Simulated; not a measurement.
# Run report: AlB2SiH7, molecular dynamics (part 1 of 3)

The run: molecular dynamics of AlB2SiH7. Method and program: RKS revPBE-D4/def2-SVP.

It belongs to a series of runs on one base structure; here: dynamics from the highest image of the converged band. Figures and captions count atoms from 1; the log counts them from 0 in places.

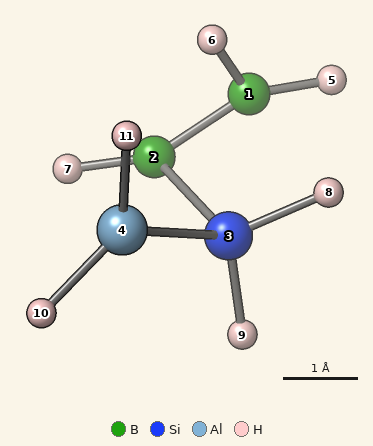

*The input geometry (ball-and-stick view, seen at a tilt; atoms are numbered from 1 in the order of the input). Sticks mark near contacts.*

Bond lengths as drawn: Al–H 1.60 Å, Al–Si 2.44 Å, B–B 1.56 Å, B–H 1.20 to 1.26 Å, B–Si 2.10 Å and H–Si 1.51 Å.

Input file
```yaml
crystal:
  periodic: [false, false, false]
  atoms:
    - { symbol: B, position_ang: [-0.469314, 1.964823, -0.466893] }
    - { symbol: B, position_ang: [-1.13236, 0.610127, -0.85459] }
    - { symbol: Si, position_ang: [0.749809, -0.232246, -0.475474] }
    - { symbol: Al, position_ang: [0.350041, -1.980065, 1.185015] }
    - { symbol: H, position_ang: [0.213304, 2.926422, -0.711336] }
    - { symbol: H, position_ang: [-0.815798, 1.724842, 0.721399] }
    - { symbol: H, position_ang: [-2.098508, -0.096529, -1.010047] }
    - { symbol: H, position_ang: [1.726791, 0.817278, 0.007333] }
    - { symbol: H, position_ang: [1.187348, -0.683239, -1.848729] }
    - { symbol: H, position_ang: [0.018265, -3.478233, 0.718712] }
    - { symbol: H, position_ang: [0.270412, -1.573182, 2.7346] }
basis:
  gaussian: { orbitals: def2-SVP }
hamiltonian:
  xc: revpbe
  dispersion: d4
md:
  timestep: 0.5
  n_steps: 200
  ensemble: nve
  temperature: 100.0
  initial_velocities: maxwell_boltzmann
  seed: 11867
```

Launch command:
```bash
dft run input.yaml --threads 2 --pin off --max-ram 3072MiB --backend cpu --events-out ev --progress --plain --runs-dir out
```

What the program printed
```
Engine: dft, x86_64-unknown-linux-gnu
Functional definition: revPBE
  parameter kappa = 1.245
  parameter beta = 0.06672455060314922
  exchange = pbe_x(kappa = kappa, mu = beta*pi^2/3)
  correlation = pbe_c(beta = beta)
1103 factors; their error is unknown
mean field evaluation 1: about -15924.9068 eV, gradient 3.3e1 eV
mean field evaluation 2: about -15894.3662 eV, gradient 7.9e1 eV
mean field evaluation 4: about -15929.5355 eV, gradient 5.0e0 eV
mean field evaluation 8: about -15929.6440 eV, gradient 1.4e-1 eV
mean field evaluation 16: about -15929.5824 eV, gradient 1.4e-4 eV
mean field -15929.58242550 eV, -585.4013566784 hartree, gradient 2.3e-5 eV, S^2 0.000000; 0 other end points of the search recorded, 0 dependent functions left out
the calculation of the forces begins
reference -15929.58248271 eV, -585.4013587808 hartree; 22, 22 occupied and 77, 77 virtual orbitals, 1103 factors
md step     0: t =     0.00 fs  T =   100.0 K  F+E_penalty+E_count = -15930.19395629 eV  E_kin = 0.116334 eV  conserved = -15930.07762229 eV  (27 SCF iters)
these checks for a lower state are left out or cut short: starts, cluster_reference, orbital_swaps, neighbouring_geometries, increment
1103 factors; their error is unknown
mean field -15929.58073026 eV, -585.4012943795 hartree, gradient 9.9e-6 eV, S^2 0.000000; 0 other end points of the search recorded, 0 dependent functions left out
the calculation of the forces begins
reference -15929.58078742 eV, -585.4012964800 hartree; 22, 22 occupied and 77, 77 virtual orbitals, 1103 factors
md step     1: t =     0.50 fs  T =    98.9 K  F+E_penalty+E_count = -15930.19268031 eV  E_kin = 0.115072 eV  conserved = -15930.07760864 eV  (29 SCF iters, 3 dispersion substeps)
[... from here on the SCF iterations and repeated set-up lines of each step are left out, up to the last step ...]
md step     2: t =     1.00 fs  T =    95.8 K  F+E_penalty+E_count = -15930.18907293 eV  E_kin = 0.111499 eV  conserved = -15930.07757349 eV  (30 SCF iters, 3 dispersion substeps)
md step     3: t =     1.50 fs  T =    91.3 K  F+E_penalty+E_count = -15930.18367970 eV  E_kin = 0.106156 eV  conserved = -15930.07752328 eV  (29 SCF iters, 3 dispersion substeps)
md step     4: t =     2.00 fs  T =    85.8 K  F+E_penalty+E_count = -15930.17729044 eV  E_kin = 0.099824 eV  conserved = -15930.07746607 eV  (29 SCF iters, 3 dispersion substeps)
md step     5: t =     2.50 fs  T =    80.3 K  F+E_penalty+E_count = -15930.17080596 eV  E_kin = 0.093395 eV  conserved = -15930.07741144 eV  (23 SCF iters, 3 dispersion substeps)
md step     6: t =     3.00 fs  T =    75.4 K  F+E_penalty+E_count = -15930.16508716 eV  E_kin = 0.087719 eV  conserved = -15930.07736826 eV  (23 SCF iters, 3 dispersion substeps)
md step     7: t =     3.50 fs  T =    71.8 K  F+E_penalty+E_count = -15930.16081473 eV  E_kin = 0.083471 eV  conserved = -15930.07734326 eV  (22 SCF iters, 3 dispersion substeps)
md step     8: t =     4.00 fs  T =    69.7 K  F+E_penalty+E_count = -15930.15838363 eV  E_kin = 0.081044 eV  conserved = -15930.07733977 eV  (21 SCF iters, 3 dispersion substeps)
md step     9: t =     4.50 fs  T =    69.2 K  F+E_penalty+E_count = -15930.15785078 eV  E_kin = 0.080494 eV  conserved = -15930.07735717 eV  (23 SCF iters, 3 dispersion substeps)
md step    10: t =     5.00 fs  T =    70.1 K  F+E_penalty+E_count = -15930.15894423 eV  E_kin = 0.081553 eV  conserved = -15930.07739121 eV  (23 SCF iters, 3 dispersion substeps)
md step    11: t =     5.50 fs  T =    71.9 K  F+E_penalty+E_count = -15930.16112991 eV  E_kin = 0.083695 eV  conserved = -15930.07743486 eV  (22 SCF iters, 3 dispersion substeps)
md step    12: t =     6.00 fs  T =    74.1 K  F+E_penalty+E_count = -15930.16372131 eV  E_kin = 0.086242 eV  conserved = -15930.07747980 eV  (22 SCF iters, 3 dispersion substeps)
md step    13: t =     6.50 fs  T =    76.1 K  F+E_penalty+E_count = -15930.16601009 eV  E_kin = 0.088492 eV  conserved = -15930.07751794 eV  (30 SCF iters, 3 dispersion substeps)
md step    14: t =     7.00 fs  T =    77.2 K  F+E_penalty+E_count = -15930.16739392 eV  E_kin = 0.089851 eV  conserved = -15930.07754336 eV  (30 SCF iters, 3 dispersion substeps)
md step    15: t =     7.50 fs  T =    77.3 K  F+E_penalty+E_count = -15930.16747702 eV  E_kin = 0.089926 eV  conserved = -15930.07755151 eV  (29 SCF iters, 3 dispersion substeps)
md step    16: t =     8.00 fs  T =    76.2 K  F+E_penalty+E_count = -15930.16613352 eV  E_kin = 0.088592 eV  conserved = -15930.07754137 eV  (30 SCF iters, 3 dispersion substeps)
md step    17: t =     8.50 fs  T =    73.9 K  F+E_penalty+E_count = -15930.16352083 eV  E_kin = 0.086005 eV  conserved = -15930.07751537 eV  (29 SCF iters, 3 dispersion substeps)
md step    18: t =     9.00 fs  T =    71.0 K  F+E_penalty+E_count = -15930.16004435 eV  E_kin = 0.082566 eV  conserved = -15930.07747822 eV  (29 SCF iters, 3 dispersion substeps)
md step    19: t =     9.50 fs  T =    67.8 K  F+E_penalty+E_count = -15930.15628387 eV  E_kin = 0.078847 eV  conserved = -15930.07743651 eV  (30 SCF iters, 3 dispersion substeps)
md step    20: t =    10.00 fs  T =    64.9 K  F+E_penalty+E_count = -15930.15289313 eV  E_kin = 0.075496 eV  conserved = -15930.07739694 eV  (28 SCF iters, 3 dispersion substeps)
md step    21: t =    10.50 fs  T =    62.9 K  F+E_penalty+E_count = -15930.15049306 eV  E_kin = 0.073127 eV  conserved = -15930.07736559 eV  (22 SCF iters, 3 dispersion substeps)
md step    22: t =    11.00 fs  T =    62.1 K  F+E_penalty+E_count = -15930.14957602 eV  E_kin = 0.072230 eV  conserved = -15930.07734651 eV  (22 SCF iters, 3 dispersion substeps)
md step    23: t =    11.50 fs  T =    62.8 K  F+E_penalty+E_count = -15930.15043927 eV  E_kin = 0.073098 eV  conserved = -15930.07734177 eV  (23 SCF iters, 3 dispersion substeps)
md step    24: t =    12.00 fs  T =    65.2 K  F+E_penalty+E_count = -15930.15315564 eV  E_kin = 0.075805 eV  conserved = -15930.07735080 eV  (22 SCF iters, 3 dispersion substeps)
md step    25: t =    12.50 fs  T =    69.0 K  F+E_penalty+E_count = -15930.15758468 eV  E_kin = 0.080214 eV  conserved = -15930.07737083 eV  (23 SCF iters, 3 dispersion substeps)
md step    26: t =    13.00 fs  T =    73.9 K  F+E_penalty+E_count = -15930.16341598 eV  E_kin = 0.086019 eV  conserved = -15930.07739732 eV  (30 SCF iters, 3 dispersion substeps)
md step    27: t =    13.50 fs  T =    79.8 K  F+E_penalty+E_count = -15930.17023366 eV  E_kin = 0.092807 eV  conserved = -15930.07742620 eV  (30 SCF iters, 3 dispersion substeps)
md step    28: t =    14.00 fs  T =    86.1 K  F+E_penalty+E_count = -15930.17758338 eV  E_kin = 0.100130 eV  conserved = -15930.07745371 eV  (29 SCF iters, 3 dispersion substeps)
md step    29: t =    14.50 fs  T =    92.5 K  F+E_penalty+E_count = -15930.18503329 eV  E_kin = 0.107556 eV  conserved = -15930.07747685 eV  (30 SCF iters, 3 dispersion substeps)
md step    30: t =    15.00 fs  T =    98.6 K  F+E_penalty+E_count = -15930.19222150 eV  E_kin = 0.114728 eV  conserved = -15930.07749366 eV  (30 SCF iters, 3 dispersion substeps)
md step    31: t =    15.50 fs  T =   104.3 K  F+E_penalty+E_count = -15930.19888878 eV  E_kin = 0.121386 eV  conserved = -15930.07750287 eV  (30 SCF iters, 3 dispersion substeps)
md step    32: t =    16.00 fs  T =   109.5 K  F+E_penalty+E_count = -15930.20489846 eV  E_kin = 0.127395 eV  conserved = -15930.07750355 eV  (30 SCF iters, 3 dispersion substeps)
md step    33: t =    16.50 fs  T =   114.1 K  F+E_penalty+E_count = -15930.21024672 eV  E_kin = 0.132751 eV  conserved = -15930.07749601 eV  (29 SCF iters, 3 dispersion substeps)
md step    34: t =    17.00 fs  T =   118.3 K  F+E_penalty+E_count = -15930.21506101 eV  E_kin = 0.137579 eV  conserved = -15930.07748170 eV  (30 SCF iters, 3 dispersion substeps)
md step    35: t =    17.50 fs  T =   122.2 K  F+E_penalty+E_count = -15930.21958404 eV  E_kin = 0.142122 eV  conserved = -15930.07746205 eV  (30 SCF iters, 3 dispersion substeps)
md step    36: t =    18.00 fs  T =   126.1 K  F+E_penalty+E_count = -15930.22414578 eV  E_kin = 0.146706 eV  conserved = -15930.07744006 eV  (30 SCF iters, 3 dispersion substeps)
md step    37: t =    18.50 fs  T =   130.4 K  F+E_penalty+E_count = -15930.22911752 eV  E_kin = 0.151698 eV  conserved = -15930.07741929 eV  (30 SCF iters, 3 dispersion substeps)
md step    38: t =    19.00 fs  T =   135.3 K  F+E_penalty+E_count = -15930.23485526 eV  E_kin = 0.157451 eV  conserved = -15930.07740378 eV  (29 SCF iters, 3 dispersion substeps)
md step    39: t =    19.50 fs  T =   141.2 K  F+E_penalty+E_count = -15930.24163771 eV  E_kin = 0.164241 eV  conserved = -15930.07739720 eV  (29 SCF iters, 3 dispersion substeps)
md step    40: t =    20.00 fs  T =   148.0 K  F+E_penalty+E_count = -15930.24960859 eV  E_kin = 0.172206 eV  conserved = -15930.07740218 eV  (28 SCF iters, 3 dispersion substeps)
md step    41: t =    20.50 fs  T =   155.9 K  F+E_penalty+E_count = -15930.25873289 eV  E_kin = 0.181313 eV  conserved = -15930.07742011 eV  (28 SCF iters, 3 dispersion substeps)
md step    42: t =    21.00 fs  T =   164.5 K  F+E_penalty+E_count = -15930.26877399 eV  E_kin = 0.191323 eV  conserved = -15930.07745075 eV  (29 SCF iters, 3 dispersion substeps)
md step    43: t =    21.50 fs  T =   173.5 K  F+E_penalty+E_count = -15930.27929724 eV  E_kin = 0.201805 eV  conserved = -15930.07749236 eV  (29 SCF iters, 3 dispersion substeps)
md step    44: t =    22.00 fs  T =   182.4 K  F+E_penalty+E_count = -15930.28970023 eV  E_kin = 0.212158 eV  conserved = -15930.07754184 eV  (29 SCF iters, 3 dispersion substeps)
md step    45: t =    22.50 fs  T =   190.5 K  F+E_penalty+E_count = -15930.29926725 eV  E_kin = 0.221672 eV  conserved = -15930.07759529 eV  (29 SCF iters, 3 dispersion substeps)
md step    46: t =    23.00 fs  T =   197.4 K  F+E_penalty+E_count = -15930.30724049 eV  E_kin = 0.229594 eV  conserved = -15930.07764692 eV  (29 SCF iters, 3 dispersion substeps)
md step    47: t =    23.50 fs  T =   202.2 K  F+E_penalty+E_count = -15930.31290451 eV  E_kin = 0.235215 eV  conserved = -15930.07768998 eV  (28 SCF iters, 3 dispersion substeps)
md step    48: t =    24.00 fs  T =   204.5 K  F+E_penalty+E_count = -15930.31567422 eV  E_kin = 0.237956 eV  conserved = -15930.07771825 eV  (28 SCF iters, 3 dispersion substeps)
md step    49: t =    24.50 fs  T =   204.1 K  F+E_penalty+E_count = -15930.31517994 eV  E_kin = 0.237455 eV  conserved = -15930.07772478 eV  (29 SCF iters, 3 dispersion substeps)
md step    50: t =    25.00 fs  T =   200.9 K  F+E_penalty+E_count = -15930.31137753 eV  E_kin = 0.233674 eV  conserved = -15930.07770325 eV  (29 SCF iters, 3 dispersion substeps)
md step    51: t =    25.50 fs  T =   195.2 K  F+E_penalty+E_count = -15930.30470762 eV  E_kin = 0.227056 eV  conserved = -15930.07765127 eV  (30 SCF iters, 3 dispersion substeps)
md step    52: t =    26.00 fs  T =   187.9 K  F+E_penalty+E_count = -15930.29619631 eV  E_kin = 0.218621 eV  conserved = -15930.07757546 eV  (30 SCF iters, 3 dispersion substeps)
md step    53: t =    26.50 fs  T =   180.3 K  F+E_penalty+E_count = -15930.28729055 eV  E_kin = 0.209800 eV  conserved = -15930.07749026 eV  (30 SCF iters, 3 dispersion substeps)
md step    54: t =    27.00 fs  T =   173.7 K  F+E_penalty+E_count = -15930.27950583 eV  E_kin = 0.202093 eV  conserved = -15930.07741260 eV  (30 SCF iters, 3 dispersion substeps)
md step    55: t =    27.50 fs  T =   169.1 K  F+E_penalty+E_count = -15930.27412508 eV  E_kin = 0.196766 eV  conserved = -15930.07735936 eV  (28 SCF iters, 3 dispersion substeps)
md step    56: t =    28.00 fs  T =   167.3 K  F+E_penalty+E_count = -15930.27198069 eV  E_kin = 0.194636 eV  conserved = -15930.07734425 eV  (29 SCF iters, 3 dispersion substeps)
md step    57: t =    28.50 fs  T =   168.4 K  F+E_penalty+E_count = -15930.27328927 eV  E_kin = 0.195916 eV  conserved = -15930.07737329 eV  (29 SCF iters, 3 dispersion substeps)
md step    58: t =    29.00 fs  T =   172.0 K  F+E_penalty+E_count = -15930.27758288 eV  E_kin = 0.200141 eV  conserved = -15930.07744204 eV  (30 SCF iters, 3 dispersion substeps)
md step    59: t =    29.50 fs  T =   177.3 K  F+E_penalty+E_count = -15930.28378663 eV  E_kin = 0.206250 eV  conserved = -15930.07753627 eV  (30 SCF iters, 3 dispersion substeps)
md step    60: t =    30.00 fs  T =   182.9 K  F+E_penalty+E_count = -15930.29043921 eV  E_kin = 0.212804 eV  conserved = -15930.07763562 eV  (30 SCF iters, 3 dispersion substeps)
md step    61: t =    30.50 fs  T =   187.6 K  F+E_penalty+E_count = -15930.29599744 eV  E_kin = 0.218278 eV  conserved = -15930.07771965 eV  (28 SCF iters, 3 dispersion substeps)
md step    62: t =    31.00 fs  T =   190.3 K  F+E_penalty+E_count = -15930.29913767 eV  E_kin = 0.221365 eV  conserved = -15930.07777233 eV  (30 SCF iters, 3 dispersion substeps)
md step    63: t =    31.50 fs  T =   190.1 K  F+E_penalty+E_count = -15930.29898784 eV  E_kin = 0.221201 eV  conserved = -15930.07778640 eV  (30 SCF iters, 3 dispersion substeps)
md step    64: t =    32.00 fs  T =   187.0 K  F+E_penalty+E_count = -15930.29525743 eV  E_kin = 0.217496 eV  conserved = -15930.07776130 eV  (30 SCF iters, 3 dispersion substeps)
md step    65: t =    32.50 fs  T =   181.0 K  F+E_penalty+E_count = -15930.28827192 eV  E_kin = 0.210568 eV  conserved = -15930.07770407 eV  (30 SCF iters, 3 dispersion substeps)
md step    66: t =    33.00 fs  T =   173.0 K  F+E_penalty+E_count = -15930.27889348 eV  E_kin = 0.201266 eV  conserved = -15930.07762702 eV  (30 SCF iters, 3 dispersion substeps)
md step    67: t =    33.50 fs  T =   164.0 K  F+E_penalty+E_count = -15930.26833043 eV  E_kin = 0.190784 eV  conserved = -15930.07754602 eV  (30 SCF iters, 3 dispersion substeps)
md step    68: t =    34.00 fs  T =   155.1 K  F+E_penalty+E_count = -15930.25788092 eV  E_kin = 0.180406 eV  conserved = -15930.07747458 eV  (30 SCF iters, 3 dispersion substeps)
md step    69: t =    34.50 fs  T =   147.2 K  F+E_penalty+E_count = -15930.24869672 eV  E_kin = 0.171274 eV  conserved = -15930.07742290 eV  (30 SCF iters, 3 dispersion substeps)
md step    70: t =    35.00 fs  T =   141.2 K  F+E_penalty+E_count = -15930.24161240 eV  E_kin = 0.164216 eV  conserved = -15930.07739675 eV  (30 SCF iters, 3 dispersion substeps)
md step    71: t =    35.50 fs  T =   137.2 K  F+E_penalty+E_count = -15930.23705686 eV  E_kin = 0.159660 eV  conserved = -15930.07739698 eV  (30 SCF iters, 3 dispersion substeps)
md step    72: t =    36.00 fs  T =   135.5 K  F+E_penalty+E_count = -15930.23504324 eV  E_kin = 0.157623 eV  conserved = -15930.07742023 eV  (30 SCF iters, 3 dispersion substeps)
md step    73: t =    36.50 fs  T =   135.6 K  F+E_penalty+E_count = -15930.23522014 eV  E_kin = 0.157759 eV  conserved = -15930.07746095 eV  (30 SCF iters, 3 dispersion substeps)
md step    74: t =    37.00 fs  T =   137.1 K  F+E_penalty+E_count = -15930.23695905 eV  E_kin = 0.159447 eV  conserved = -15930.07751239 eV  (30 SCF iters, 3 dispersion substeps)
md step    75: t =    37.50 fs  T =   139.2 K  F+E_penalty+E_count = -15930.23945660 eV  E_kin = 0.161888 eV  conserved = -15930.07756815 eV  (30 SCF iters, 3 dispersion substeps)
md step    76: t =    38.00 fs  T =   141.2 K  F+E_penalty+E_count = -15930.24183400 eV  E_kin = 0.164211 eV  conserved = -15930.07762288 eV  (30 SCF iters, 3 dispersion substeps)
md step    77: t =    38.50 fs  T =   142.3 K  F+E_penalty+E_count = -15930.24322447 eV  E_kin = 0.165552 eV  conserved = -15930.07767256 eV  (30 SCF iters, 3 dispersion substeps)
md step    78: t =    39.00 fs  T =   141.9 K  F+E_penalty+E_count = -15930.24284603 eV  E_kin = 0.165133 eV  conserved = -15930.07771286 eV  (30 SCF iters, 3 dispersion substeps)
md step    79: t =    39.50 fs  T =   139.5 K  F+E_penalty+E_count = -15930.24007141 eV  E_kin = 0.162333 eV  conserved = -15930.07773878 eV  (30 SCF iters, 3 dispersion substeps)
md step    80: t =    40.00 fs  T =   134.8 K  F+E_penalty+E_count = -15930.23450790 eV  E_kin = 0.156763 eV  conserved = -15930.07774537 eV  (28 SCF iters, 3 dispersion substeps)
md step    81: t =    40.50 fs  T =   127.5 K  F+E_penalty+E_count = -15930.22609019 eV  E_kin = 0.148363 eV  conserved = -15930.07772699 eV  (30 SCF iters, 3 dispersion substeps)
md step    82: t =    41.00 fs  T =   118.2 K  F+E_penalty+E_count = -15930.21517334 eV  E_kin = 0.137493 eV  conserved = -15930.07768025 eV  (30 SCF iters, 3 dispersion substeps)
md step    83: t =    41.50 fs  T =   107.4 K  F+E_penalty+E_count = -15930.20257831 eV  E_kin = 0.124972 eV  conserved = -15930.07760655 eV  (30 SCF iters, 3 dispersion substeps)
md step    84: t =    42.00 fs  T =    96.3 K  F+E_penalty+E_count = -15930.18954751 eV  E_kin = 0.112034 eV  conserved = -15930.07751385 eV  (30 SCF iters, 3 dispersion substeps)
md step    85: t =    42.50 fs  T =    86.1 K  F+E_penalty+E_count = -15930.17759657 eV  E_kin = 0.100180 eV  conserved = -15930.07741682 eV  (30 SCF iters, 3 dispersion substeps)
md step    86: t =    43.00 fs  T =    78.2 K  F+E_penalty+E_count = -15930.16827828 eV  E_kin = 0.090944 eV  conserved = -15930.07733385 eV  (30 SCF iters, 3 dispersion substeps)
md step    87: t =    43.50 fs  T =    73.6 K  F+E_penalty+E_count = -15930.16289907 eV  E_kin = 0.085616 eV  conserved = -15930.07728317 eV  (30 SCF iters, 3 dispersion substeps)
md step    88: t =    44.00 fs  T =    73.0 K  F+E_penalty+E_count = -15930.16224632 eV  E_kin = 0.084969 eV  conserved = -15930.07727748 eV  (30 SCF iters, 3 dispersion substeps)
md step    89: t =    44.50 fs  T =    76.6 K  F+E_penalty+E_count = -15930.16640057 eV  E_kin = 0.089081 eV  conserved = -15930.07731980 eV  (30 SCF iters, 3 dispersion substeps)
md step    90: t =    45.00 fs  T =    83.6 K  F+E_penalty+E_count = -15930.17469341 eV  E_kin = 0.097291 eV  conserved = -15930.07740211 eV  (30 SCF iters, 3 dispersion substeps)
md step    91: t =    45.50 fs  T =    93.1 K  F+E_penalty+E_count = -15930.18583091 eV  E_kin = 0.108323 eV  conserved = -15930.07750754 eV  (30 SCF iters, 3 dispersion substeps)
md step    92: t =    46.00 fs  T =   103.6 K  F+E_penalty+E_count = -15930.19814962 eV  E_kin = 0.120535 eV  conserved = -15930.07761511 eV  (30 SCF iters, 3 dispersion substeps)
md step    93: t =    46.50 fs  T =   113.7 K  F+E_penalty+E_count = -15930.20993190 eV  E_kin = 0.132227 eV  conserved = -15930.07770490 eV  (30 SCF iters, 3 dispersion substeps)
md step    94: t =    47.00 fs  T =   122.0 K  F+E_penalty+E_count = -15930.21970188 eV  E_kin = 0.141938 eV  conserved = -15930.07776360 eV  (30 SCF iters, 3 dispersion substeps)
md step    95: t =    47.50 fs  T =   127.8 K  F+E_penalty+E_count = -15930.22643981 eV  E_kin = 0.148656 eV  conserved = -15930.07778408 eV  (30 SCF iters, 3 dispersion substeps)
md step    96: t =    48.00 fs  T =   130.6 K  F+E_penalty+E_count = -15930.22970302 eV  E_kin = 0.151936 eV  conserved = -15930.07776701 eV  (30 SCF iters, 3 dispersion substeps)
md step    97: t =    48.50 fs  T =   130.6 K  F+E_penalty+E_count = -15930.22964597 eV  E_kin = 0.151927 eV  conserved = -15930.07771901 eV  (30 SCF iters, 3 dispersion substeps)
md step    98: t =    49.00 fs  T =   128.3 K  F+E_penalty+E_count = -15930.22694060 eV  E_kin = 0.149290 eV  conserved = -15930.07765040 eV  (30 SCF iters, 3 dispersion substeps)
md step    99: t =    49.50 fs  T =   124.7 K  F+E_penalty+E_count = -15930.22261376 eV  E_kin = 0.145039 eV  conserved = -15930.07757441 eV  (27 SCF iters, 3 dispersion substeps)
md step   100: t =    50.00 fs  T =   120.6 K  F+E_penalty+E_count = -15930.21783961 eV  E_kin = 0.140337 eV  conserved = -15930.07750225 eV  (30 SCF iters, 3 dispersion substeps)
md step   101: t =    50.50 fs  T =   117.2 K  F+E_penalty+E_count = -15930.21374433 eV  E_kin = 0.136301 eV  conserved = -15930.07744340 eV  (30 SCF iters, 3 dispersion substeps)
```

Cost: the revPBE-D4/def2-SVP dynamics run behind this (11 atoms in its input) took 2.8 min of wall time on 2 threads of Intel Xeon 6975P-C (Granite Rapids), with a peak memory of 0.16 GiB. The host was shared, so the time is rough. The program was a development build.
